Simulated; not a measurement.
# Si2As4W (MoSi2N4-type monolayer): band gap by G0W0 on LDA

Wanted: the fundamental gap of Si2As4W (MoSi2N4-type monolayer) with a many-body correction, and what it costs.

Calculated with an electronic-structure code; LDA, then G0W0 on it, plane waves, PAW.

### 1. Starting point

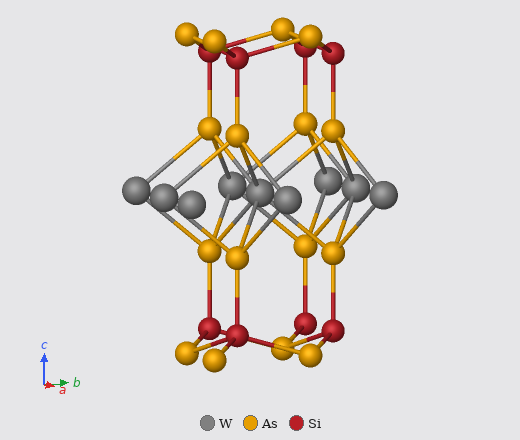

The cell as given, from the side, with the c axis up (tungsten grey, arsenic orange, silicon red). 2×2×1 cells are drawn. Bonds to atoms that aren't drawn are left out. Some periodic images of atoms are drawn too.

The cell holds 7 atoms: 1 W, 4 As and 2 Si. Cell: a = 3.797 Å, b = 3.797 Å, c = 45.900 Å, α = 90.0°, β = 90.0°, γ = 120.0°. Vacuum lies along c.

The start is a generated structure, not a measured one. Spin-orbit coupling is left out unless a step names it. The Coulomb interaction is cut off across the vacuum.

### 2. Relaxing the structure

A relaxation at this level of theory: leftover forces would pass straight into the levels.

This step: DFT, LDA, plane waves, PAW; PAW set soft_1.

input.yaml reads:

```yaml
crystal:
  lattice:
    - [3.7970499, 0.0, 0.0]
    - [-1.89852495, 3.2883416728, 0.0]
    - [0.0, 0.0, 45.9]
  atoms:
    - { symbol: W, position: [0.0, 0.0, 0.5] }
    - { symbol: As, position: [0.3333333333, 0.6666666667, 0.5390766797] }
    - { symbol: As, position: [0.3333333333, 0.6666666667, 0.4609233203] }
    - { symbol: Si, position: [0.3333333333, 0.6666666667, 0.5886365926] }
    - { symbol: Si, position: [0.3333333333, 0.6666666667, 0.4113634074] }
    - { symbol: As, position: [0.6666666667, 0.3333333333, 0.6018682308] }
    - { symbol: As, position: [0.6666666667, 0.3333333333, 0.3981317692] }
  periodic: [true, true, false]
kpoints:
  mp_grid: { grid: [6, 6, 1] }
hamiltonian:
  xc: lda
  pseudopotentials: { kind: paw, paw: { folder: soft_1 }, xc_functional: pbe }
scf:
  occupations: { method: fermi_dirac, width: 0.02 }
relax:
  f_tol: 0.01
  max_steps: 100
  cell: {}
```

Started as:

```bash
> dft run input.yaml --threads 4 --pin off --max-ram 17510MiB --backend cpu --events-out ev --progress --plain --runs-dir out
```

Numbers of over 12 decimals in the logs are rounded to 6 here.

What it wrote:

```text
Engine: dft, aarch64-unknown-linux-gnu
Pseudopotentials: kind: paw
Pseudopotential: W, paw, valence charge 14, recommended cutoff 420 eV (normal), soft_1/W.paw
Pseudopotential: As, paw, valence charge 15, recommended cutoff 420 eV (normal), soft_1/As.paw
Pseudopotential: Si, paw, valence charge 4, recommended cutoff 420 eV (normal), soft_1/Si.paw
Functional definition: SPW92
  exchange = slater_x
  correlation = pw_c
Crystal: 7 atoms, lattice volume = 573.107 Å³
Basis set: ecut = 420 eV, 11205 PW (Γ)
Bands: 50, of which v1, the nominal top of the filled ones, is band 41 counted from 1 (40 counted from 0)
Symmetry: 12 space group operations
Space group: P-6m2 (ITA 187), of the structure as read, at distance tolerance 8.3e-5 Å
k-points: 7 of 36 (time reversal used)
Non-local potential: W, projectors of the file, l = 0: 3, l = 1: 2, l = 2: 2, l = 3: 1
Non-local potential: As, projectors of the file, l = 0: 2, l = 1: 2, l = 2: 3, l = 3: 1
Non-local potential: Si, projectors of the file, l = 0: 2, l = 1: 2, l = 2: 1
PAW form: soft (Blöchl's): semilocal exchange-correlation on the pseudo side does not see the compensation charge
PAW frozen core: W, regenerated for the run's functional, and the local potential with it (the file was generated under x = pbe(κ = 0.804, μ = 0.219515), c = pbe(β = 0.066725))
PAW frozen core: As, regenerated for the run's functional, and the local potential with it (the file was generated under x = pbe(κ = 0.804, μ = 0.219515), c = pbe(β = 0.066725))
PAW frozen core: Si, regenerated for the run's functional, and the local potential with it (the file was generated under x = pbe(κ = 0.804, μ = 0.219515), c = pbe(β = 0.066725))
PAW one-centre angular grid: W, 590 points (default); XC on 64 Gauss nodes
PAW one-centre angular grid: As, 590 points (default); XC on 64 Gauss nodes
PAW one-centre angular grid: Si, 110 points (default); XC on 64 Gauss nodes
Initial density: superposition of atomic densities (neutral atoms: chi_scale 0, normalization atom)
Initial wavefunctions: pseudopotential atomic-orbital guess
Functional: x = slater, c = lda
SCF iter   1: F=—  HF=-30440.098687 eV  |F-HF|=—  |Δ(HF+E_count)|=         —  Δρ=2.04e-2  dr2=3.89e0  ethr=3.10e-3  ⟨swp⟩=12.7  Hψ=1898  notcnv=0  defer=1
preconditioner: auto → LDOS  [insulator: Δε(μ)=0.081 eV  Ē_g=7.892 eV  σ=0.020 eV  W_gap=0.75  n_scr=70 (ndim 8)  ℏωp=9.0 eV  f_vac=0.707  D(μ)=1.75/eV (n_scr^D=10)  ε∞_Penn≈2.3  β→1.0]
SCF iter   2: F=—  HF=-30439.577550 eV  |F-HF|=—  |Δ(HF+E_count)|=   5.21e-1  Δρ=1.38e-2  dr2=2.78e0  ethr=3.10e-3  ⟨swp⟩=4.0  Hψ=857  notcnv=0  defer=15
SCF iter   3: F=—  HF=-30439.203764 eV  |F-HF|=—  |Δ(HF+E_count)|=   3.74e-1  Δρ=4.66e-3  dr2=3.47e-1  ethr=3.10e-3  ⟨swp⟩=3.7  Hψ=612  notcnv=0  defer=15
SCF iter   4: F=—  HF=-30439.144986 eV  |F-HF|=—  |Δ(HF+E_count)|=   5.88e-2  Δρ=1.19e-3  dr2=2.88e-2  ethr=4.23e-4  ⟨swp⟩=3.6  Hψ=620  notcnv=0  defer=17
SCF iter   5: F=—  HF=-30439.138942 eV  |F-HF|=—  |Δ(HF+E_count)|=   6.04e-3  Δρ=4.93e-4  dr2=3.56e-3  ethr=3.51e-5  ⟨swp⟩=3.1  Hψ=588  notcnv=0  defer=17
SCF iter   6: F=—  HF=-30439.138564 eV  |F-HF|=—  |Δ(HF+E_count)|=   3.78e-4  Δρ=1.38e-4  dr2=2.14e-4  ethr=4.35e-6  ⟨swp⟩=3.1  Hψ=604  notcnv=0  defer=17
SCF iter   7: F=—  HF=-30439.138566 eV  |F-HF|=—  |Δ(HF+E_count)|=   1.52e-6  Δρ=4.82e-5  dr2=1.08e-4  ethr=2.62e-7  ⟨swp⟩=3.0  Hψ=677  notcnv=0  defer=17
SCF iter   8: F=—  HF=-30439.138571 eV  |F-HF|=—  |Δ(HF+E_count)|=   5.16e-6  Δρ=2.90e-5  dr2=1.02e-5  ethr=1.32e-7  ⟨swp⟩=2.0  Hψ=380  notcnv=0  defer=17
SCF iter   9: F=—  HF=-30439.138625 eV  |F-HF|=—  |Δ(HF+E_count)|=   5.39e-5  Δρ=1.05e-5  dr2=1.55e-6  ethr=1.24e-8  ⟨swp⟩=3.7  Hψ=682  notcnv=0  defer=17
SCF iter  10: F=—  HF=-30439.138625 eV  |F-HF|=—  |Δ(HF+E_count)|=   3.36e-7  Δρ=3.24e-6  dr2=2.12e-7  ethr=1.89e-9  ⟨swp⟩=3.7  Hψ=702  notcnv=0  defer=17
SCF iter  11: F=-30439.138625 eV  HF=-30439.138625 eV  |F-HF|=2.13e-8  |Δ(HF+E_count)|=   3.19e-8  Δρ=9.03e-7  dr2=2.75e-8  ethr=1.22e-10  ⟨swp⟩=6.3  Hψ=1397  notcnv=0
SCF 1 converged in 11 iterations: F = -30439.138625 eV  dr2 = 2.75e-8
  greatest PAW one-centre occupation: 0.999 electrons in one spin orbital (limit 2), on the As atom at site 2 (counted from 0), in its partial waves of l = 2
relax step   1: F+E_penalty+E_count = -30439.13862498 eV  Δ(F+E_penalty+E_count) = +0.000e0 eV  max|allowed force component| = 4.455e0 eV/Å  Δτ_max = 0.0000 Å  P = -11.057 N/m  Ω = 573.107 Å³  fix = [c, alpha, beta]  reactions: c -0.000 N/m  (11 SCF iters, dr2 threshold 1.00e-7 eV, accepted)
[... from here on, the SCF cycles and remarks between the steps are left out ...]
relax step   2: F+E_penalty+E_count = -30441.20795033 eV  Δ(F+E_penalty+E_count) = -2.069e0 eV  max|allowed force component| = 2.194e0 eV/Å  Δτ_max = 0.1947 Å  P = -11.319 N/m  Ω = 562.558 Å³  energy of the carried Pulay correction = +4.619e-4 eV  fix = [c, alpha, beta]  reactions: c -0.000 N/m  (9 SCF iters, dr2 threshold 7.00e-7 eV, accepted)
relax step   3: F+E_penalty+E_count = -30442.46331184 eV  Δ(F+E_penalty+E_count) = -1.255e0 eV  max|allowed force component| = 9.027e-1 eV/Å  Δτ_max = 0.1960 Å  P = -7.376 N/m  Ω = 531.849 Å³  energy of the carried Pulay correction = +1.857e-3 eV  fix = [c, alpha, beta]  reactions: c -0.000 N/m  (9 SCF iters, dr2 threshold 7.00e-7 eV, accepted)
relax step   4: F+E_penalty+E_count = -30442.71694515 eV  Δ(F+E_penalty+E_count) = -2.536e-1 eV  max|allowed force component| = 2.022e-1 eV/Å  Δτ_max = 0.0809 Å  P = -0.739 N/m  Ω = 502.864 Å³  energy of the carried Pulay correction = +3.247e-3 eV  fix = [c, alpha, beta]  reactions: c -0.000 N/m  (8 SCF iters, dr2 threshold 7.00e-7 eV, accepted)
relax step   5: F+E_penalty+E_count = -30442.72393504 eV  Δ(F+E_penalty+E_count) = -6.990e-3 eV  max|allowed force component| = 9.762e-2 eV/Å  Δτ_max = 0.0414 Å  P = +0.405 N/m  Ω = 501.159 Å³  energy of the carried Pulay correction = +3.331e-3 eV  fix = [c, alpha, beta]  reactions: c +0.000 N/m  (7 SCF iters, dr2 threshold 7.00e-7 eV, accepted)
relax step   6: F+E_penalty+E_count = -30442.72482346 eV  Δ(F+E_penalty+E_count) = -8.884e-4 eV  max|allowed force component| = 1.744e-2 eV/Å  Δτ_max = 0.0121 Å  P = +0.044 N/m  Ω = 501.153 Å³  energy of the carried Pulay correction = +3.331e-3 eV  fix = [c, alpha, beta]  reactions: c +0.000 N/m  (6 SCF iters, dr2 threshold 5.96e-7 eV, accepted)
relax step   7: F+E_penalty+E_count = -30442.72485484 eV  Δ(F+E_penalty+E_count) = -3.137e-5 eV  max|allowed force component| = 1.593e-3 eV/Å  Δτ_max = 0.0022 Å  P = +0.010 N/m  Ω = 501.400 Å³  energy of the carried Pulay correction = +3.319e-3 eV  fix = [c, alpha, beta]  reactions: c +0.000 N/m  (6 SCF iters, dr2 threshold 1.90e-8 eV, accepted)
relax step   8: F+E_penalty+E_count = -30442.72234790 eV  Δ(F+E_penalty+E_count) = +2.507e-3 eV  max|allowed force component| = 1.554e-3 eV/Å  Δτ_max = 0.0000 Å  P = -0.007 N/m  Ω = 501.400 Å³  fix = [c, alpha, beta]  reactions: c -0.000 N/m  stress off target by 7.23e-3 N/m on what of the cell is left free  SCF on the basis re-selected at this cell (its energy is not comparable with the rows above)  (7 SCF iters)
basis re-selected at this cell: Δ(F+E_penalty+E_count) = +2.507e-3 eV, ΔP = -0.017 N/m vs the last step (what re-selecting the basis moved, of the pressure what is left beyond the Pulay correction that the steps carried, after the strain that the cell walked since its last selection, with what the two solves' SCF thresholds leave and, on support functions, any second-order correction that the steps lacked; it is no measure of the basis error at this ecutwfc). The dense FFT grid was sized anew with the basis: this SCF ran on 24×24×320 points, the steps before it on 27×27×320, so part of this shift can come from that change (see relax.cell in the input reference). [rest of the remark cut]
SCF converged after 7 iterations
Free energy (F): -30442.722348 eV
Harris-Foulkes:  -30442.722348 eV  (|F-HF|=3.17e-10)
Internal energy: -30442.722348 eV  (E = F + TS)
E sigma→0 (E₀):  -30442.722348 eV
Entropy (-TS):   -0.000000 eV (-0.000 meV/atom)
Fermi energy:    -4.625447 eV
--- Per-component energies (eV) ---
  E_band       = -2388.013912
  E_kinetic    = 901.799026
  E_local      = -434526.001088  (includes V_loc(G=0)·N_el)
  E_nonlocal   = -1528.786978
  E_hartree    = 217018.660393
  E_xc         = -660.768170
  E_vxc        = -626.254271  (∫ρ·V_xc dr)
  E_paw        = -17024.580793  (= ΣΔE_a)
  E_vpaw       = -646.091352  (= ΣTr[D̂ρ^β])
  E_aug_tail   = 0.000184  (compensation charges beyond the density's cutoff)
  E_ewald      = 205368.202252
  E_core_change = 8.752827  (= ΣΔE_core)
  E_smearing   = -0.000000  (= −TS)
  E_closure    = 0.000000  (closes the sum)
  Σ components = -30442.722348   (vs F -30442.722348, Δ=0.00e0)
--- Forces (eV/Å), atoms counted from 1 ---
  atom   1  W      0.00000000     0.00000000     0.00000000
  atom   2  As     0.00000000    -0.00000000     0.00020416
  atom   3  As     0.00000000    -0.00000000    -0.00020416
  atom   4  Si     0.00000000     0.00000000    -0.00155354
  atom   5  Si    -0.00000000     0.00000000     0.00155354
  atom   6  As    -0.00000000     0.00000000     0.00073786
  atom   7  As    -0.00000000     0.00000000    -0.00073786
  max |Σ_I F_I| component: 3.95e-17 eV/Å
--- 2D stress c σ (N/m, compression-positive) ---
       -0.007227       0.000000       0.000000
        0.000000      -0.007227       0.000000
        0.000000       0.000000       0.000000
  P = ½ c Tr σ = -0.0072 N/m
--- Relaxed structure (7 steps of the walk, 7 accepted, 1 SCFs on fresh bases) ---
  F+E_penalty+E_count = -30442.72234790 eV   max|allowed force component| = 1.554e-3 eV/Å   (the final SCF, on the basis selected at the relaxed cell)
  cell:  # Å, volume = 501.3997 Å³
    - [3.551570, 0.0, 0.0]
    - [-1.775785, 3.075750, 0.0]
    - [0.0, 0.0, 45.9]
  atoms:
    - { symbol: W, position: [-4.758098676895717e-17, -5.286776307823465e-17, 0.500000] }
    - { symbol: As, position: [0.333333, 0.666667, 0.532183] }
    - { symbol: As, position: [0.333333, 0.666667, 0.467817] }
    - { symbol: Si, position: [0.333333, 0.666667, 0.582664] }
    - { symbol: Si, position: [0.333333, 0.666667, 0.417336] }
    - { symbol: As, position: [0.666667, 0.333333, 0.606648] }
    - { symbol: As, position: [0.666667, 0.333333, 0.393352] }
```

Elapsed: 38 s, on 4 threads of Arm Neoverse V1, shared host; peak memory 0.95 GiB; 2.5 min of CPU time.

The steps of the relaxation:

| step | energy less that of the first step (eV) | largest force component (eV/Å) | volume (Å³) |
| --- | --- | --- | --- |
| 1 | 0.0000 | 4.4550 | 573.11 |
| 2 | -2.0693 | 2.1943 | 562.56 |
| 3 | -3.3247 | 0.9027 | 531.85 |
| 4 | -3.5783 | 0.2022 | 502.86 |
| 5 | -3.5853 | 0.0976 | 501.16 |
| 6 | -3.5862 | 0.0174 | 501.15 |
| 7 | -3.5862 | 0.0016 | 501.40 |
| 8* | -3.5837 | 0.0016 | 501.40 |

Relaxation steps marked * repeat the geometry before them on a plane-wave basis chosen anew for their cell, so energy and pressure can jump there.

The run keeps the 12 symmetry operations that it works with, so distortions that break them were not tested.

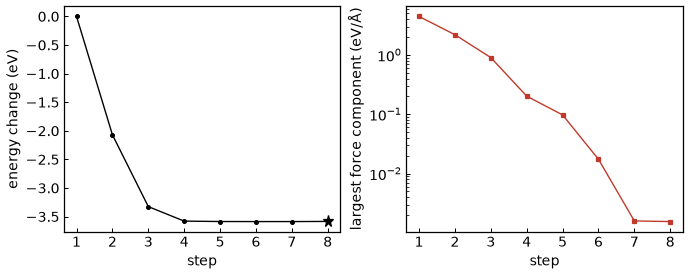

Energy and largest force along the relaxation. Stars mark steps on a basis chosen anew.

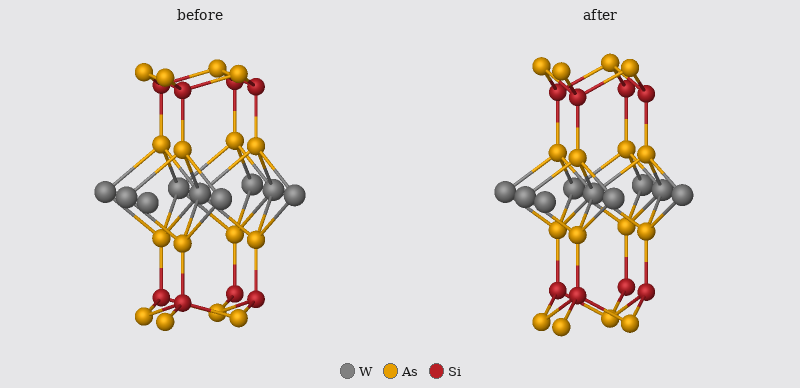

The structure before and after the relaxation, drawn at the same scale. Bonds to atoms that aren't drawn are left out.

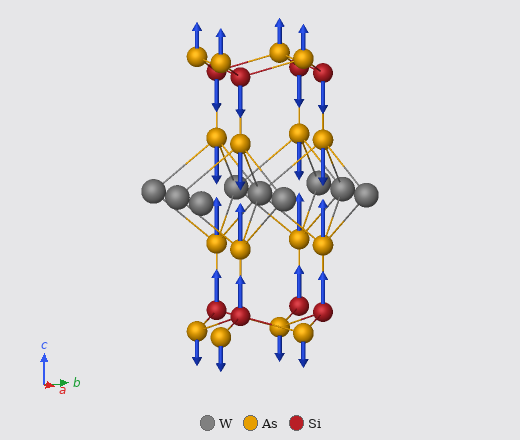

Displacements in the relaxation, exaggerated, measured against the changing cell; the longest in the cell stands for 0.32 Å. Bonds to atoms that aren't drawn are left out. 2×2×1 cells are drawn. Some periodic images of atoms are drawn too.

| cell as run | before | after | change |
| --- | --- | --- | --- |
| a (Å) | 3.797 | 3.552 | -6.5 % |
| b (Å) | 3.797 | 3.552 | -6.5 % |

The atoms that moved most (Å, along periodic axes as changes of fractional coordinates times the final cell, across vacuum about the mean position):

| atom | dx | dy | dz | length |
| --- | --- | --- | --- | --- |
| As2 | 0.000 | 0.000 | -0.316 | 0.316 |
| As3 | 0.000 | 0.000 | 0.316 | 0.316 |
| Si4 | 0.000 | 0.000 | -0.274 | 0.274 |
| Si5 | 0.000 | 0.000 | 0.274 | 0.274 |
| As7 | 0.000 | 0.000 | -0.219 | 0.219 |
| As6 | 0.000 | 0.000 | 0.219 | 0.219 |

The relaxed structure:

```cif
data_structure
_symmetry_space_group_name_H-M 'P 1'
_symmetry_Int_Tables_number 1
_cell_length_a 3.5516
_cell_length_b 3.5516
_cell_length_c 45.9000
_cell_angle_alpha 90.000
_cell_angle_beta 90.000
_cell_angle_gamma 120.000
_cell_volume 501.40
loop_
_atom_site_label
_atom_site_type_symbol
_atom_site_fract_x
_atom_site_fract_y
_atom_site_fract_z
_atom_site_occupancy
W1 W 0.00000 0.00000 0.50000 1
As2 As 0.33333 0.66667 0.53218 1
As3 As 0.33333 0.66667 0.46782 1
Si4 Si 0.33333 0.66667 0.58266 1
Si5 Si 0.33333 0.66667 0.41734 1
As6 As 0.66667 0.33333 0.60665 1
As7 As 0.66667 0.33333 0.39335 1
```

### 3. The LDA band structure

The cheap functional maps the bands first; the places of the edges decide which points the dearer methods must see.

The cell differs from the one that the last finished run ended in (c 45.900 → 42.800 Å).

input.yaml reads:

```yaml
crystal:
  lattice:
    - [3.5515699494, 0.0, 0.0]
    - [-1.7757849747, 3.0757497995, 0.0]
    - [0.0, 0.0, 42.8]
  atoms:
    - { symbol: W, position: [0.0, 0.0, 0.5] }
    - { symbol: As, position: [0.3333333333, 0.6666666667, 0.5345136757] }
    - { symbol: As, position: [0.3333333333, 0.6666666667, 0.4654863243] }
    - { symbol: Si, position: [0.3333333333, 0.6666666667, 0.5886517272] }
    - { symbol: Si, position: [0.3333333333, 0.6666666667, 0.4113482728] }
    - { symbol: As, position: [0.6666666667, 0.3333333333, 0.6143724848] }
    - { symbol: As, position: [0.6666666667, 0.3333333333, 0.3856275152] }
  periodic: [true, true, false]
kpoints:
  mp_grid: { grid: [6, 6, 1] }
  band_path:
    path:
      - [0, 0, 0]
      - [0.5, 0, 0]
      - [0.3333333333333, 0.3333333333333, 0]
      - [0, 0, 0]
    npoints: 10
hamiltonian:
  xc: lda
  pseudopotentials: { kind: paw, paw: { folder: soft_1 }, xc_functional: pbe }
scf:
  occupations: { method: fermi_dirac, width: 0.02 }
  n_extra_bands: 6
output:
  eigenvalues: true
  forces: true
  stress: true
  write_density: true
  write_potential: true
  elf: true
  volumetric_format: npy
```

What it wrote:

```text
[...]
Crystal: 7 atoms, lattice volume = 467.536 Å³
Basis set: ecut = 420 eV, 9017 PW (Γ)
Bands: 47, of which v1, the nominal top of the filled ones, is band 41 counted from 1 (40 counted from 0)
Symmetry: 12 space group operations
[...]
k-points: 7 of 36 (time reversal used)
[...]
SCF iter   1: F=—  HF=-30443.667260 eV  |F-HF|=—  |Δ(HF+E_count)|=         —  Δρ=2.19e-2  dr2=3.68e0  ethr=3.10e-3  ⟨swp⟩=12.7  Hψ=1851  notcnv=0
[...]
SCF iter  10: F=-30442.722323 eV  HF=-30442.722323 eV  |F-HF|=1.98e-9  |Δ(HF+E_count)|=   7.14e-8  Δρ=1.77e-6  dr2=3.61e-8  ethr=1.22e-10  ⟨swp⟩=25.4  Hψ=3731  notcnv=0
SCF 1 converged in 10 iterations: F = -30442.722323 eV  dr2 = 3.61e-8
[...]
NSCF: frozen V_eff on 31 k-points
WARN: The output density's exchange-correlation potential varies sharply where the density is thin. Do not read a vacuum level from v_tot or v_xc, or from such a field of the output density. On a cell that repeats whose density bears no net charge and no dipole along the vacuum's axis use v_es (v_loc + v_h of the components); under efield.dipole_correction with no amplitude use v_es + v_field, which holds any externa [...]
SCF converged after 10 iterations
Free energy (F): -30442.722323 eV
[...]
Internal energy: -30442.722323 eV  (E = F + TS)
E sigma→0 (E₀):  -30442.722323 eV
Entropy (-TS):   -0.000000 eV (-0.000 meV/atom)
Fermi energy:    -4.626068 eV
[...]
--- Forces (eV/Å), atoms counted from 1 ---
  atom   1  W      0.00000000     0.00000000     0.00000000
  atom   2  As     0.00000000    -0.00000000     0.00017549
  atom   3  As     0.00000000    -0.00000000    -0.00017549
  atom   4  Si     0.00000000     0.00000000    -0.00160875
  atom   5  Si    -0.00000000     0.00000000     0.00160875
  atom   6  As    -0.00000000     0.00000000     0.00043752
  atom   7  As    -0.00000000     0.00000000    -0.00043752
  max |Σ_I F_I| component: 5.54e-17 eV/Å
--- 2D stress c σ (N/m, compression-positive) ---
       -0.007184       0.000000       0.000000
        0.000000      -0.007184       0.000000
        0.000000       0.000000       0.000000
  P = ½ c Tr σ = -0.0072 N/m
--- Band table (eV; the first three rows and the last of 7) ---
  k-point 0: bands = [... 37 lower, -5.7096, -5.6639, -5.6639, -5.2578, -2.4191, -2.4075, -2.1876, -2.1876, ... 2 higher]
  k-point 1: bands = [... 37 lower, -6.3586, -6.2444, -6.0934, -5.4426, -3.0928, -2.9525, -2.1158, -2.1080, ... 2 higher]
  k-point 2: bands = [... 37 lower, -7.0181, -6.4216, -6.3120, -5.9974, -3.6856, -3.4977, -3.3413, -2.8689, ... 2 higher]
  k-point 6: bands = [... 37 lower, -7.1699, -6.9768, -6.9067, -4.8774, -4.3747, -3.8128, -2.9287, -2.7032, ... 2 higher]
```

Elapsed: 15 s, on 4 threads; peak memory 1 GiB.

In the SCF lines HF is the Harris–Foulkes energy and dr2 the Hartree energy of the density residual, in eV; the loop may stop once dr2 is under the threshold and the program's other checks hold. Hψ counts applications of the Hamiltonian.

This step gave:

```
filled bands                    : 41
gap                             : 0.5027 eV
valence top at                  : K
conduction bottom at            : K
least direct gap                : 0.5027 eV
cell height                     : 42.80 Å
thickness between outer atoms   : 9.790 Å
ionisation potential (top face) : 4.877 eV
electron affinity (top face)    : 4.375 eV
```

The gap is direct, at (0.333, 0.333, 0.000).

Electronic bands along the path, in eV, zero at the top of the highest nominally filled band:

| point | band 38 | band 39 | band 40 | band 41 | band 42 | band 43 | band 44 | band 45 |
| --- | --- | --- | --- | --- | --- | --- | --- | --- |
| Γ | -0.83 | -0.79 | -0.79 | -0.38 | 2.46 | 2.47 | 2.69 | 2.69 |
| M | -2.44 | -1.53 | -1.17 | -0.86 | 1.23 | 1.26 | 1.34 | 1.41 |
| K | -2.29 | -2.10 | -2.03 | 0.00 | 0.50 | 1.06 | 1.95 | 2.17 |
| Γ | -0.83 | -0.79 | -0.79 | -0.38 | 2.46 | 2.47 | 2.69 | 2.69 |

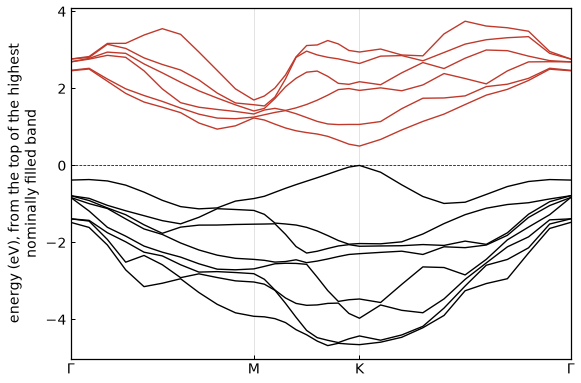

Electronic bands along the path; lines of filled and empty bands in two colours.

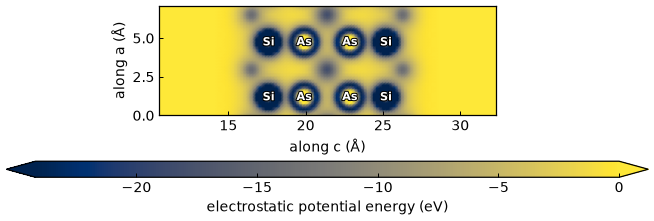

Electrostatic potential energy in the ca plane at fractional y = 0.667, with atoms of As and Si within 0.2 Å of it. With pseudopotentials it is smooth inside the atoms' cores, unlike the true potential. The far vacuum is left out of the map.

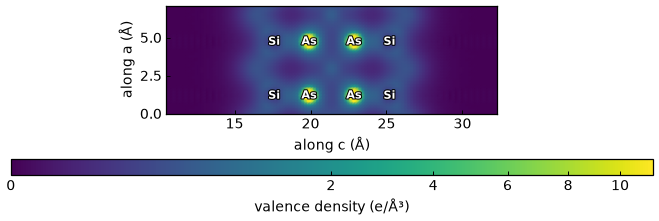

Valence density in the ca plane at fractional y = 0.667, with atoms of As and Si within 0.2 Å of it. It is the smooth field of the valence electrons, not physical close to the nuclei. The colour scale is stretched toward low values. The far vacuum is left out of the map.

[end of part 1 of 2]

[Paths, hosts, dates, memory and timing lines, banners, echoed tables and standing remarks are left out of the program output.]

[Logs are printed without paths, hosts, clocks, repeated set-up lines and the standing remarks that a program may print on its own settings, such as how far it seeks lower states.]

[Runs of the session that timed out or met a known fault of the program may be left out.]

[Cells called generated may have been cut or substituted from an entry of the Crystallography Open Database or the Materials Project.]

[Hosts, paths, dates, database ids (printed as entryN), source tags and the programs' standing remarks are cut or masked in the printed files.]
